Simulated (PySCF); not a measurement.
C$_{3}$H$_{2}$BrNSe

Input

```
{"job": {"kind": "uv", "xc": "PBE0", "basis": "def2-SVPD", "nstates": 8, "ntriplets": 3}, "charge": 0, "multiplicity": 1}
Br     0.587076     2.443397    -0.131813
C      0.193069     0.599475    -0.031543
C     -1.127244     0.093317    -0.082446
N     -1.273505    -1.194476    -0.003855
Se     0.294466    -2.017293     0.153847
C      1.136104    -0.380896     0.096355
H     -2.001341     0.716776    -0.181602
H      2.200431    -0.250889     0.156492
```

Launched as:

```sh
OMP_NUM_THREADS=1 python probes_run.py task.json out
```

Geometry: GFN2-xTB.

Computed with PBE0/def2-SVPD, SCF density, gas phase in PySCF.

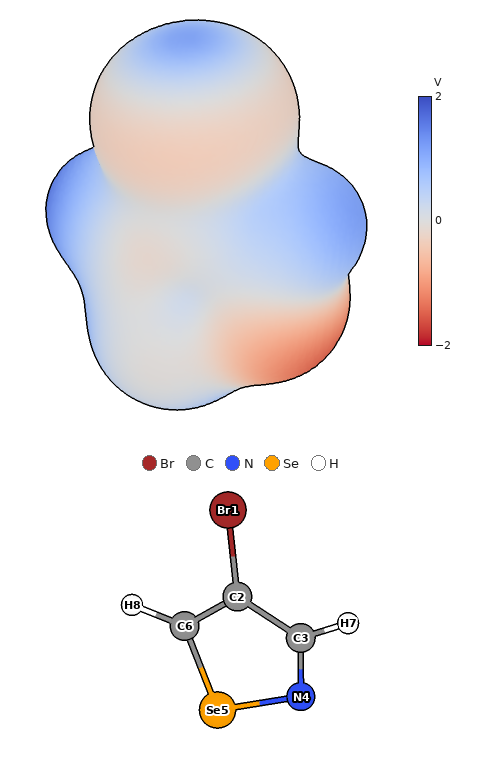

Figure 1. The electrostatic potential painted on the density surface at 0.002 e/bohr³, seen at a tilt; the colour scale runs from red (negative) to blue (positive). The bare structure is drawn below in the same view.

**Where is the surface potential most negative and most positive?**

The most negative region (about −1.4 V) lies over N4, the most positive (about +1.7 V) over Se5 and C6. Br1 shows a σ-hole: about +1.1 V at the tip opposite its bond, against about −0.3 V on its flanks. N4 is a likely acceptor of a hydrogen bond.

**What dipole moment does the calculation give?**

Its dipole moment is 1.57 D.

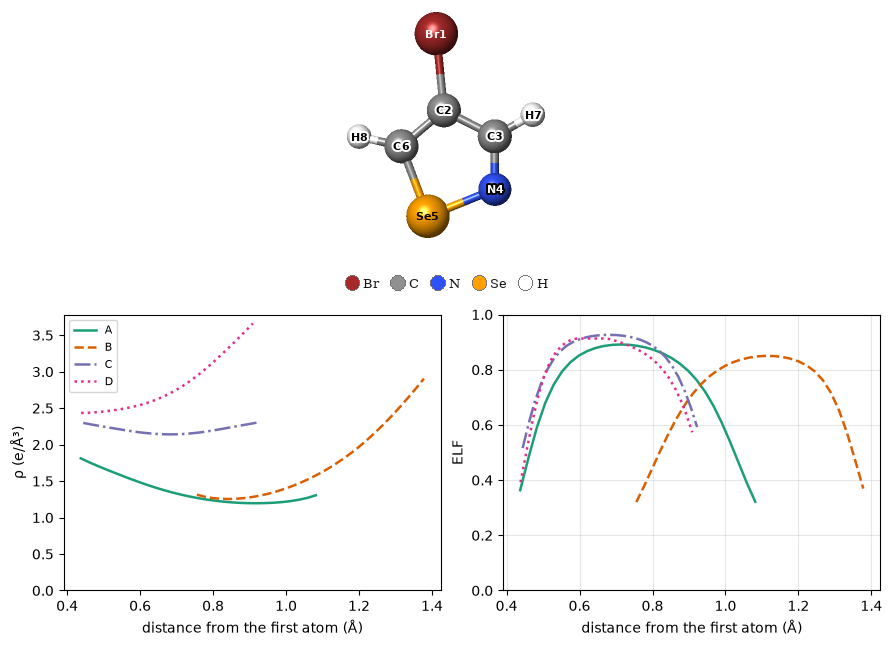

Figure 2. Electron density and ELF along straight lines between neighbouring atoms. The curves leave out the atomic cores. The structure is drawn too.

**Which curve belongs to which contact (C–C, C–N, C–Se and Se–N)? The first atom named is at distance zero.**

Curve A: C–Se (1.84 Å): ρ is about 1.2 e/Å³ halfway; the ELF peaks at about 0.90 between the atoms (a covalent bond). Curve B: Se–N (1.78 Å): ρ is about 1.3 e/Å³ halfway; the ELF peaks at about 0.85 between the atoms; localised, covalent bonding. Curve C: C–C (1.37 Å): the density is about 2.1 e/Å³ at the midpoint; the ELF peaks at about 0.95 between the atoms (a covalent bond). Curve D: C–N (1.30 Å): ρ is about 2.6 e/Å³ halfway; the ELF peaks at about 0.90 between the atoms, as expected for localised, covalent bonding.

Time and hardware: the TDDFT PBE0/def2-SVPD run behind this (8 atoms in its input) took 73 s on one thread of Intel Xeon at 2.5 GHz, with a peak memory of 0.74 GiB. The host was shared with other jobs, which can slow a run.
